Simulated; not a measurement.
## Single-point calculation, with input and output: YbAg

- system: YbAg (Pm-3m, 2 atoms in the cell)
- method: DFT, PBEsol, plane waves, PAW, no spin polarisation

The structure was built on a prototype by a generator; it need not be a known phase.

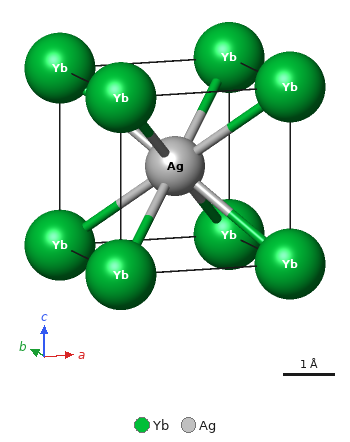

The structure (ball-and-stick view of the cell of the calculation, seen slightly off an axis). An atom can appear more than once, as a periodic image. Near neighbours in the periodic cell (some may lie outside the picture): Yb has 8 Ag at 3.10 Å; Ag has 8 Yb at 3.10 Å.

Results in brief

- outcome: converged
- space group (tolerance 0.01 Å): Pm-3m (221)
- electrons treated: 43
- free energy: −21199.3914 eV
- Fermi energy: 14.817 eV
- gap on the k-point mesh: none (metallic)
- pressure: −0.03 GPa
- largest force (length of the vector): under 0.001 eV/Å
- hardware: 8 threads of Intel Xeon (Granite Rapids), 64 GiB of memory available, shared host
- wall time: 0.51 s (CPU time 2 s)
- peak memory: 0.45 GiB

Notes

Settings chosen away from the usual ones: scf.convergence.dr2_threshold set to 1e-11.

Input file
```yaml
crystal:
  lattice:
    - [3.5826532144, 0.0, 0.0]
    - [0.0, 3.5826532144, 0.0]
    - [0.0, 0.0, 3.5826532144]
  atoms:
    - { symbol: Yb, position: [0.0, 0.0, 0.0] }
    - { symbol: Ag, position: [0.5, 0.5, 0.5] }
basis:
  ecutwfc: 420
kpoints:
  mp_grid: { grid: [8, 8, 8] }
hamiltonian:
  xc: pbesol
scf:
  occupations: { method: gaussian, width: 0.05 }
  convergence: { dr2_threshold: 1.0e-11 }
output:
  forces: true
  eigenvalues: true
  stress: true
```

Launched with:
```bash
dft run input.yaml --threads 8 --pin off --max-ram 14336MiB --backend cpu --events-out ev --progress --plain --runs-dir out
```

The program's output
```
Engine: dft, x86_64-unknown-linux-gnu
Pseudopotentials: kind: paw
Pseudopotential: Yb, paw, valence charge 24, recommended cutoff 420 eV (normal), Yb.paw
Pseudopotential: Ag, paw, valence charge 19, recommended cutoff 420 eV (normal), Ag.paw
Functional definition: PBEsol
  exchange = pbesol_x
  correlation = pbesol_c
Crystal: 2 atoms, lattice volume = 45.985 Å³
Basis set: ecut = 420 eV, 895 PW (Γ), exchange–correlation on 48×48×48 points (8 copies of the dense FFT grid, shifted against one another)
Bands: 26, of which v1, the nominal top of the filled ones, is band 22 counted from 1 (21 counted from 0)
Symmetry: 48 space group operations
Space group: Pm-3m (ITA 221), of the structure as read, at distance tolerance 3.6e-5 Å
k-points: 35 of 512
Non-local potential: Yb, projectors of the file, l = 0: 3, l = 1: 2, l = 2: 2, l = 3: 3
Non-local potential: Ag, projectors of the file, l = 0: 3, l = 1: 2, l = 2: 2, l = 3: 1
PAW form: soft (Blöchl's): semilocal exchange-correlation on the pseudo side does not see the compensation charge
PAW frozen core: Yb, regenerated for the run's functional, and the local potential with it (the file was generated under x = pbe(κ = 0.804, μ = 0.2195149727645171), c = pbe(β = 0.06672455060314922))
PAW frozen core: Ag, regenerated for the run's functional, and the local potential with it (the file was generated under x = pbe(κ = 0.804, μ = 0.2195149727645171), c = pbe(β = 0.06672455060314922))
PAW one-centre angular grid: Yb, 590 points (default); XC on 64 Gauss nodes
PAW one-centre angular grid: Ag, 590 points (default); XC on 64 Gauss nodes
Initial density: superposition of atomic densities (neutral atoms: chi_scale 0, normalization atom), corrected by the library's trained network
Initial wavefunctions: pseudopotential atomic-orbital guess
Functional: x = pbesol(κ = 0.804, μ = 0.12345679012345678), c = pbesol(β = 0.046)
SCF iter   1: F=—  HF=-21199.399457 eV  |F-HF|=—  |Δ(HF+E_count)|=         —  Δρ=8.86e-3  dr2=3.92e-2  ethr=1.77e-3  ⟨swp⟩=5.4  Hψ=4294  notcnv=0
preconditioner: auto → Kerker (q_TF=auto, 2.698 Å⁻¹)  [metal: Δε(μ)=0.009 eV  Ē_g=9.219 eV  σ=0.050 eV  W_gap=0.11  n_scr=18 (ndim 8)  ℏωp=31.5 eV  f_vac=0.000  D(μ)=4.51/eV (n_scr^D=56)]
SCF iter   2: F=—  HF=-21199.392736 eV  |F-HF|=—  |Δ(HF+E_count)|=   6.72e-3  Δρ=3.33e-3  dr2=6.35e-3  ethr=9.13e-5  ⟨swp⟩=2.3  Hψ=1832  notcnv=0  defer=6
SCF iter   3: F=—  HF=-21199.391500 eV  |F-HF|=—  |Δ(HF+E_count)|=   1.24e-3  Δρ=7.91e-4  dr2=4.83e-4  ethr=1.48e-5  ⟨swp⟩=1.9  Hψ=1083  notcnv=0  defer=8
SCF iter   4: F=—  HF=-21199.391430 eV  |F-HF|=—  |Δ(HF+E_count)|=   6.99e-5  Δρ=3.38e-4  dr2=3.37e-5  ethr=1.12e-6  ⟨swp⟩=2.0  Hψ=1475  notcnv=0  defer=8
SCF iter   5: F=—  HF=-21199.391375 eV  |F-HF|=—  |Δ(HF+E_count)|=   5.50e-5  Δρ=1.40e-4  dr2=9.09e-6  ethr=7.83e-8  ⟨swp⟩=2.7  Hψ=1832  notcnv=0  defer=8
SCF iter   6: F=—  HF=-21199.391376 eV  |F-HF|=—  |Δ(HF+E_count)|=   1.63e-6  Δρ=4.06e-5  dr2=7.56e-7  ethr=2.11e-8  ⟨swp⟩=2.0  Hψ=1531  notcnv=0  defer=8
SCF iter   7: F=—  HF=-21199.391362 eV  |F-HF|=—  |Δ(HF+E_count)|=   1.44e-5  Δρ=3.03e-5  dr2=4.68e-7  ethr=1.76e-9  ⟨swp⟩=2.0  Hψ=1588  notcnv=0  defer=8
SCF iter   8: F=—  HF=-21199.391362 eV  |F-HF|=—  |Δ(HF+E_count)|=   1.07e-7  Δρ=4.44e-6  dr2=9.81e-9  ethr=1.09e-9  ⟨swp⟩=2.1  Hψ=1436  notcnv=0  defer=8
SCF iter   9: F=—  HF=-21199.391362 eV  |F-HF|=—  |Δ(HF+E_count)|=  2.26e-10  Δρ=1.73e-6  dr2=1.16e-9  ethr=2.28e-11  ⟨swp⟩=2.7  Hψ=1499  notcnv=0  defer=8
SCF iter  10: F=—  HF=-21199.391362 eV  |F-HF|=—  |Δ(HF+E_count)|=  2.36e-10  Δρ=3.16e-7  dr2=3.65e-11  ethr=2.70e-12  ⟨swp⟩=2.3  Hψ=1481  notcnv=0  defer=8
SCF iter  11: F=-21199.391362 eV  HF=-21199.391362 eV  |F-HF|=0.00e0  |Δ(HF+E_count)|=  3.64e-12  Δρ=4.49e-8  dr2=1.00e-12  ethr=1.00e-12  ⟨swp⟩=9.6  Hψ=5206  notcnv=0
SCF 1 converged in 11 iterations: F = -21199.391362 eV  dr2 = 1.00e-12
  greatest PAW one-centre occupation: 1.001 electrons in one spin orbital (limit 2), on the Ag atom at site 1 (counted from 0), in its partial waves of l = 0
```

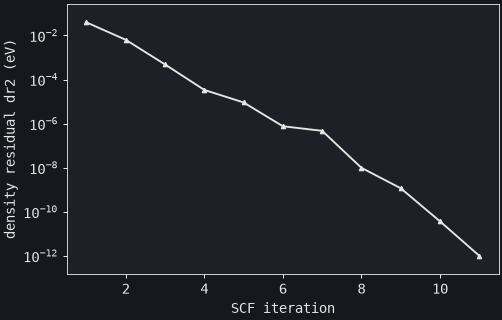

Convergence of the self-consistent field: density residual dr2 against the SCF iteration. The residual falls at every step.

```
SCF converged after 11 iterations
Free energy (F): -21199.391362 eV
Harris-Foulkes:  -21199.391362 eV  (|F-HF|=0.00e0)
Internal energy: -21199.385570 eV  (E = F + TS)
E sigma→0 (E₀):  -21199.388466 eV
Entropy (-TS):   -0.005792 eV (-2.896 meV/atom)
Fermi energy:    14.816574 eV
--- Per-component energies (eV) ---
  E_band       = -187.362550
  E_kinetic    = 885.772597
  E_local      = -8006.242428  (includes V_loc(G=0)·N_el)
  E_nonlocal   = 630.832343
  E_hartree    = 3516.852175
  E_xc         = -347.657449
  E_vxc        = -439.639470  (∫ρ·V_xc dr)
  E_paw        = -11067.908948  (= ΣΔE_a)
  E_vpaw       = -291.790174  (= ΣTr[D̂ρ^β])
  E_aug_tail   = 0.000293  (compensation charges beyond the density's cutoff)
  E_ewald      = -6812.486085
  E_core_change = 1.451933  (= ΣΔE_core)
  E_smearing   = -0.005792  (= −TS)
  E_closure    = 0.000000  (closes the sum)
  Σ components = -21199.391362   (vs F -21199.391362, Δ=0.00e0)
--- Forces (eV/Å), atoms counted from 1 ---
  atom   1  Yb    -0.00000000    -0.00000000    -0.00000000
  atom   2  Ag     0.00000000    -0.00000000     0.00000000
  max |Σ_I F_I| component: 9.28e-29 eV/Å
--- Stress (GPa, compression-positive) ---
       -0.031848       0.000000       0.000000
        0.000000      -0.031848       0.000000
        0.000000       0.000000      -0.031848
  P = ⅓ Tr σ = -0.0318 GPa (-0.318 kbar)
--- Band table (eV; the first three rows and the last of 35) ---
  k-point 0: bands = ["-77.5118", "-40.9908", "-40.9908", "-40.9908", "-36.5522", "-8.7946", "-8.7946", "-8.7946", "8.2611", "9.4363", "9.4363", "10.2349", "10.2349", "10.2349", "14.5065", "14.5065", "14.5065", "14.5205", "14.5205", "14.5205", "14.5560", "16.6670", "16.6670", "21.1747", "21.1747", "21.1747"]
  k-point 1: bands = ["-77.5118", "-40.9916", "-40.9907", "-40.9907", "-36.5508", "-8.8366", "-8.7917", "-8.7917", "8.5135", "9.4691", "9.5267", "10.2124", "10.2124", "10.2439", "14.5039", "14.5084", "14.5132", "14.5132", "14.5303", "14.5303", "14.5603", "16.5207", "16.6233", "19.8021", "19.8021", "20.5436"]
  k-point 2: bands = ["-77.5117", "-40.9937", "-40.9906", "-40.9906", "-36.5473", "-8.9364", "-8.7846", "-8.7846", "9.1998", "9.5504", "9.7905", "10.1595", "10.1595", "10.2655", "14.4536", "14.5137", "14.5287", "14.5287", "14.5567", "14.5567", "14.5710", "15.6272", "16.5124", "18.6930", "18.6930", "20.3411"]
  k-point 34: bands = ["-77.5113", "-40.9953", "-40.9953", "-40.9953", "-36.5252", "-9.0039", "-9.0039", "-9.0039", "9.8174", "9.8174", "9.8174", "10.6721", "10.6721", "14.1412", "14.1412", "14.1412", "14.3129", "14.5174", "14.5174", "14.5174", "14.5704", "14.5704", "14.5704", "17.6078", "21.4620", "21.4620"]
```

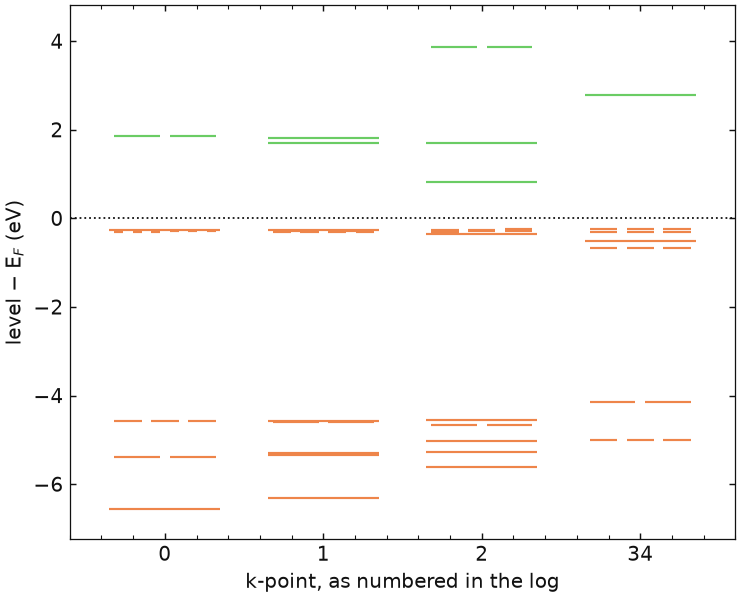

Kohn–Sham levels near the Fermi level (dotted) at the few k-points that the log prints; levels within 0.02 eV of each other stand side by side. The system is metallic on the full mesh.
